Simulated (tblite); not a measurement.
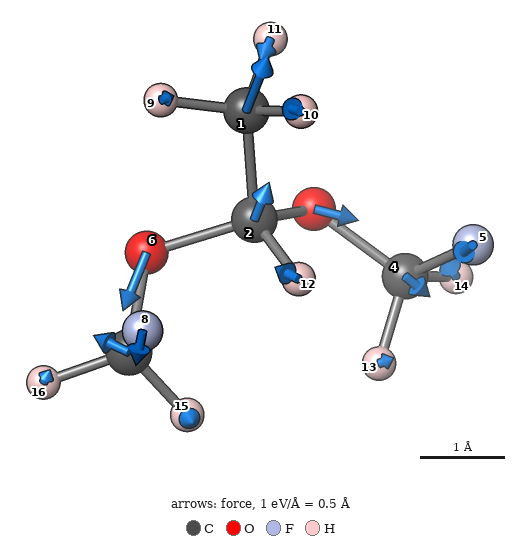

Starting geometry of C$_{4}$H$_{8}$F$_{2}$O$_{2}$ with the computed forces as blue arrows. A ball-and-stick model, seen at a tilt.

Method: tblite, GFN2-xTB geometry optimisation, gas phase. 

Is this structure relaxed? If not, where do the atoms go?

It isn't relaxed: the largest force vector, on a C atom, is 1.87 eV/Å. The final displacements have little in common with the starting forces (cosine between the two patterns 0.23). The atom that moves furthest after the best rigid fit is an F atom (1.38 Å). By element the largest moves are F 1.38 Å, H 1.01 Å, O 0.78 Å, C 0.39 Å. Near-neighbour distances that change, for instance: C–H 1.120 → 1.085 Å, C–O 1.390 → 1.424 Å, C–F 1.412 → 1.379 Å, C–O 1.386 → 1.364 Å. Bond angles that change, for instance: C–O–C 106.5° → 116.4°, C–O–C 107.7° → 115.7°, F–C–H 113.4° → 105.5°. Among other motions, groups turn about C–O by about 65°, C–C by about 45°. The energy falls by 17.6 kcal/mol in 120 geometry steps. Cost: 1.1 s on 1 thread of Arm Neoverse N1, with other jobs on the host.
